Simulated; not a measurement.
# GaBAs2 (ordered alloy on zincblende lattice): testing the settings of Wannier runs

Which of these Wannier inputs for GaBAs2 (ordered alloy on zincblende lattice) end well? Each is run as it stands.

Method: plane waves, PAW; the settings change from run to run, as each input shows.

3 further runs of the same task are left out: 3 that didn't finish. Runs told in other sessions of the task aren't counted.

**1. Starting point**

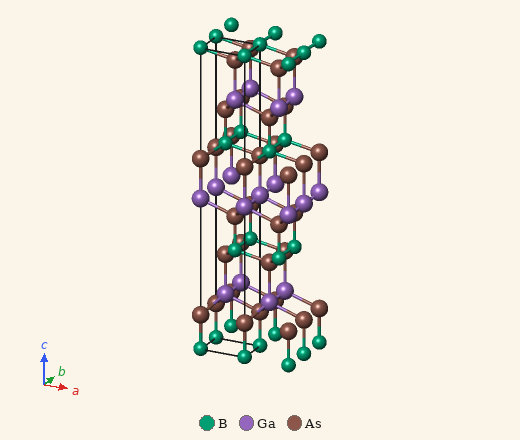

The starting structure, seen slightly off an axis (boron teal, gallium purple, arsenic brown). 2×2×1 cells are drawn. Atoms on the faces are drawn again on the opposite ones. The cell drawn here is the conventional one.

As a file:

```cif
data_structure
_symmetry_space_group_name_H-M 'P 1'
_symmetry_Int_Tables_number 1
_cell_length_a 6.4905
_cell_length_b 6.4905
_cell_length_c 6.4905
_cell_angle_alpha 33.076
_cell_angle_beta 33.076
_cell_angle_gamma 33.076
_cell_volume 72.48
loop_
_atom_site_label
_atom_site_type_symbol
_atom_site_fract_x
_atom_site_fract_y
_atom_site_fract_z
_atom_site_occupancy
B1 B 0.99812 0.99812 0.99812 1
Ga1 Ga 0.49930 0.49930 0.49930 1
As1 As 0.36688 0.36688 0.36688 1
As2 As 0.88570 0.88570 0.88570 1
```

Cell and atoms come from an earlier r2SCAN relaxation.

**2. Run 1**

Contents of input.yaml:

```yaml
crystal:
  lattice:
    - [1.8475396873, 1.0666775358, 6.1299097898]
    - [-1.8475396873, 1.0666775358, 6.1299097898]
    - [0.0, -2.1333550716, 6.1299097898]
  atoms:
    - { symbol: B, position: [0.9981151054, -0.0018848946, -0.0018848946] }
    - { symbol: Ga, position: [0.4993012128, 0.4993012128, 0.4993012128] }
    - { symbol: As, position: [0.3668791381, 0.3668791381, 0.3668791381] }
    - { symbol: As, position: [0.8857045437, 0.8857045437, 0.8857045437] }
kpoints:
  mp_grid: { grid: [6, 6, 6] }
  band_path:
    path:
      - [[0.0, 0.0, 0.0], [-0.5, -0.5, -0.5], [-0.5, -0.1868534384026, -0.8131465615974]]
      - [[-0.1868534384026, 0.1868534384026, -0.5], [-1.070378056805e-17, -8.138277348947e-17, -0.5], [0.0, 0.0, 0.0], [3.854946683481e-18, 0.3434267192013, -0.3434267192013]]
      - [[-0.3434267192013, -3.708063301166e-18, -0.6565732807987], [-0.5, -7.671293058223e-17, -0.5], [0.0, 0.0, 0.0]]
    npoints: 10
hamiltonian:
  xc: pbe
scf:
  occupations: { method: fixed }
  n_extra_bands: 16
output:
  forces: false
  stress: false
  eigenvalues: true
  wannier:
    kmesh: [6, 6, 6]
    projections:
      - { species: As, l: s, shell: 4 }
      - { species: As, l: p, shell: 4 }
      - { species: B, l: s, shell: 2 }
      - { species: B, l: p, shell: 2 }
      - { species: Ga, l: s, shell: 4 }
      - { species: Ga, l: p, shell: 4 }
    minimise: true
    write_hr: true
    conv_tol: 0.001
    max_iter: 1000
    disentanglement: { window: [-16.12, 26.23], frozen_window: [1.88, 11.73] }
```

Started as:

```
$ dft run input.yaml --threads 4 --pin off --max-ram 3686MiB --backend cpu --events-out ev --progress --plain --runs-dir out
```

Output, shortened:

```text
Warning: RAYON_NUM_THREADS=4 ignored (pool sized by the plan → 4); use --threads N
[...]
scf.n_extra_bands = 16 over 23 filled bands (N_el = 46.0): the run solves 39 bands
[...]
Pseudopotentials: kind: paw
Pseudopotential: B, paw, valence charge 3, recommended cutoff 420 eV (normal), B.paw
Pseudopotential: Ga, paw, valence charge 13, recommended cutoff 420 eV (normal), Ga.paw
Pseudopotential: As, paw, valence charge 15, recommended cutoff 420 eV (normal), As.paw
Functional definition: PBE
[...]
Crystal: 4 atoms, lattice volume = 72.482 Å³
Basis set: ecut = 420 eV, 1425 PW (Γ), FFT grids on a1−a3, a2−a3, a3
Bands: 39, of which v1, the nominal top of the filled ones, is band 23 counted from 1 (22 counted from 0)
Symmetry: 6 space group operations
Space group: R3m (ITA 160), of the structure as read, at distance tolerance 4.2e-5 Å
k-points: 32 of 216 (time reversal used)
[...]
SCF iter   1: F=—  HF=-13651.022658 eV  |F-HF|=—  |Δ(HF+E_count)|=         —  Δρ=1.54e-3  dr2=2.10e-3  ethr=1.77e-3  ⟨swp⟩=4.9  Hψ=4323  notcnv=0  defer=437
[...]
SCF iter   7: F=-13651.021625 eV  HF=-13651.021625 eV  |F-HF|=1.72e-8  |Δ(HF+E_count)|=   3.69e-7  Δρ=4.03e-6  dr2=8.76e-9  ethr=2.17e-10  ⟨swp⟩=10.2  Hψ=6860  notcnv=0
[...]
NSCF: frozen V_eff on 73 k-points
NSCF: frozen V_eff on 34 k-points
the Wannier pass solved 34 of the 216 points of its mesh, and has the states at the others by symmetry: states obtained by the crystal's operations at points that were solved too leave a residual of 2.38e-13 eV (read by the count's bands and the next), within 5.56e-6 eV
NSCF: frozen V_eff on 34 k-points
the Wannier pass solved 34 of the 216 points of its mesh, and has the states at the others by symmetry: states obtained by the crystal's operations at points that were solved too leave a residual of 3.92e-13 eV (read by the count's bands and the next), within 5.56e-6 eV
SCF converged after 7 iterations
Free energy (F): -13651.021625 eV
[...]
E sigma→0 (E₀):  -13651.021625 eV
Fermi energy:    9.880514 eV
[...]
--- Band table (eV; the first three rows and the last of 32) ---
[...]
Wannier search: line search 1 of at most 1000: gauge-dependent spread (as the search counts it) 9.2001474 Å², largest recent change 3.6e0 Å² and fall left 1.3e-2 Å² against conv_tol 1.0e-3 Å², 0 stops escaped
```

Wall time 17 s (4 threads of Arm Neoverse V1, shared host); peak memory 0.63 GiB.

The windows are typed on the program's own energy scale, on which the last band filled by count tops at 9.88 eV.

The head of wannier.spreads.toml:

```toml
omega_i_ang2 = 20.42920452137207
omega_d_ang2 = 0.05380075616229405
omega_od_ang2 = 2.8544299044713686
omega_total_ang2 = 23.337435182005734
least_projectability = 0.7642016289625412
b_vectors_match_mmn = true
n_iter = 27
converged = true
rejected_fitted_steps = 2
dis_converged = true
dis_n_iter = 412
dis_n_moved = 0
dis_level_miss = 0.010092925479990453
```

The functions (centres in Å, on-site energies from the top of the filled bands):

| n | x | y | z | spread (Å²) | on-site (eV) | nearest atoms | distance (Å) |
| --- | --- | --- | --- | --- | --- | --- | --- |
| 1 | -0.547 | -0.316 | 6.982 | 1.338 | -1.594 | As3 | 0.67 |
| 2 | -0.577 | -0.333 | 16.469 | 1.442 | -1.367 | As4 | 0.69 |
| 3 | 0.000 | 0.000 | 6.059 | 1.357 | -1.948 | As3 | 0.69 |
| 4 | 0.547 | -0.316 | 6.982 | 1.338 | -1.594 | As3 | 0.67 |
| 5 | 0.000 | 0.632 | 6.982 | 1.338 | -1.594 | As3 | 0.67 |
| 6 | 0.000 | 0.000 | 15.598 | 1.437 | -1.089 | As4 | 0.69 |
| 7 | 0.577 | -0.333 | 16.469 | 1.442 | -1.367 | As4 | 0.69 |
| 8 | 0.000 | 0.667 | 16.469 | 1.442 | -1.367 | As4 | 0.69 |
| 9 | 1.403 | 1.324 | 5.923 | 1.241 | -0.751 | B1 | 0.54 |
| 10 | 1.848 | 1.067 | 6.668 | 1.251 | -0.797 | B1 | 0.57 |
| 11 | 2.293 | 1.324 | 5.923 | 1.241 | -0.751 | B1 | 0.54 |
| 12 | 1.848 | 0.553 | 5.923 | 1.241 | -0.751 | B1 | 0.54 |
| 13 | 0.649 | 0.375 | 8.878 | 1.835 | 1.067 | Ga2 | 0.81 |
| 14 | 0.000 | 0.000 | 9.937 | 1.725 | 1.183 | Ga2 | 0.75 |
| 15 | -0.649 | 0.375 | 8.878 | 1.835 | 1.067 | Ga2 | 0.81 |
| 16 | 0.000 | -0.750 | 8.878 | 1.835 | 1.067 | Ga2 | 0.81 |

Along the path each interpolated band stays within 0.10, 0.03, 0.01, 0.02, 0.01, 0.02, 0.02, 0.02, 0.18, 0.44, 0.48, 0.61 and so on, 1.48 at most for the rest, eV of the nearest computed level, from the lowest band up; bands outside the frozen window needn't match, and between the mesh's points a coarse mesh lets the others stray too.

Misses of an eV or more mean that the model does not follow those bands.

**3. Run 2**

Edit input.yaml of step 2 so:

```diff
@@ -22,3 +22,3 @@
   occupations: { method: fixed }
-  n_extra_bands: 16
+  n_extra_bands: 6
 output:
@@ -28,14 +28,11 @@
   wannier:
-    kmesh: [6, 6, 6]
-    projections:
-      - { species: As, l: s, shell: 4 }
-      - { species: As, l: p, shell: 4 }
-      - { species: B, l: s, shell: 2 }
-      - { species: B, l: p, shell: 2 }
-      - { species: Ga, l: s, shell: 4 }
-      - { species: Ga, l: p, shell: 4 }
+    kmesh: [4, 4, 4]
+    projections: [{ species: As, l: p, shell: 4 }]
     minimise: true
     write_hr: true
-    conv_tol: 0.001
+    conv_tol: 1.0e-08
     max_iter: 1000
-    disentanglement: { window: [-16.12, 26.23], frozen_window: [1.88, 11.73] }
+  write_density: true
+  write_potential: true
+  elf: true
+  volumetric_format: npy
```

Started as:

```
$ dft run input.yaml --threads 4 --pin off --max-ram 3686MiB --backend cpu --events-out ev --progress --plain --runs-dir out
```

Output, shortened:

```text
Warning: RAYON_NUM_THREADS=4 ignored (pool sized by the plan → 4); use --threads N
[...]
scf.n_extra_bands = 6 over 23 filled bands (N_el = 46.0): the run solves 29 bands
[...]
[... 5 set-up lines as earlier in the session ...]
[...]
Crystal: 4 atoms, lattice volume = 72.482 Å³
Basis set: ecut = 420 eV, 1425 PW (Γ), FFT grids on a1−a2, a2, −a2+a3
Bands: 29, of which v1, the nominal top of the filled ones, is band 23 counted from 1 (22 counted from 0)
[... 2 set-up lines as earlier in the session ...]
k-points: 32 of 216 (time reversal used)
[...]
SCF iter   1: F=—  HF=-13651.023020 eV  |F-HF|=—  |Δ(HF+E_count)|=         —  Δρ=1.52e-3  dr2=2.04e-3  ethr=1.77e-3  ⟨swp⟩=4.9  Hψ=3294  notcnv=0  defer=119
[...]
SCF iter   7: F=-13651.021625 eV  HF=-13651.021625 eV  |F-HF|=2.53e-8  |Δ(HF+E_count)|=   1.53e-7  Δρ=6.43e-6  dr2=1.88e-8  ethr=2.17e-10  ⟨swp⟩=8.7  Hψ=4063  notcnv=0
[...]
NSCF: frozen V_eff on 73 k-points
NSCF: frozen V_eff on 16 k-points
the Wannier pass solved 16 of the 64 points of its mesh, and has the states at the others by symmetry: states obtained by the crystal's operations at points that were solved too leave a residual of 2.92e-13 eV (read by the count's bands and the next), within 1.11e-5 eV
SCF converged after 7 iterations
Free energy (F): -13651.021625 eV
[...]
E sigma→0 (E₀):  -13651.021625 eV
Fermi energy:    9.880526 eV
[...]
--- Band table (eV; the first three rows and the last of 32) ---
[...]
Wannier search: line search 1 of at most 1000: gauge-dependent spread (as the search counts it) 1.4542646 Å², largest recent change 5.7e-1 Å² and fall left 2.9e-3 Å² against conv_tol 1.0e-8 Å², 0 stops escaped
```

Wall time 4.9 s (4 threads of Arm Neoverse V1, shared host); peak memory 0.4 GiB.

wannier.win names the bands that the functions span: 18-23 (counted from 1; 23 are filled).

The head of wannier.spreads.toml:

```toml
omega_i_ang2 = 16.067863236235603
omega_d_ang2 = 0.0508774564710922
omega_od_ang2 = 1.3810252257412954
omega_total_ang2 = 17.49976591844799
least_projectability = 0.43398837433998894
b_vectors_match_mmn = true
n_iter = 47
converged = true
rejected_fitted_steps = 0
```

The functions (centres in Å, on-site energies from the top of the filled bands):

```
n       x       y       z  spread (Å²)  on-site (eV)  nearest atoms  distance (Å)
1  -0.060   0.035   7.328        3.298        -4.222            As3          0.58
2   0.281   0.373   6.503        2.764        -4.718            As3          0.53
3  -0.183  -0.430   6.503        2.764        -4.718            As3          0.53
4  -0.100   0.058  16.651        3.075        -4.924            As4          0.38
5   0.222   0.241  16.019        2.799        -3.863            As4          0.42
6  -0.098  -0.313  16.019        2.799        -3.863            As4          0.42
```

Along the path each interpolated band stays within 0.06, 0.21, 0.18, 0.36, 0.21, 0.17 eV of the nearest computed level, from the lowest band up.

**4. How the runs ended**

| run | settings | ended | result | time |
| --- | --- | --- | --- | --- |
| 1 | PBE, 16 functions, 6×6×6, window -16.12 to 26.23 eV, frozen 1.88 to 11.73 eV | converged | spread 23.34 Å² | 17 s |
| 2 | PBE, 6 functions, 4×4×4 | converged | spread 17.50 Å² | 4.9 s |

In words: 2 converged. Over the sound inputs the mean spread of a function spans 1.46 to 2.92 Å². These values shouldn't be quoted for the material: the settings weren't chosen for accuracy.
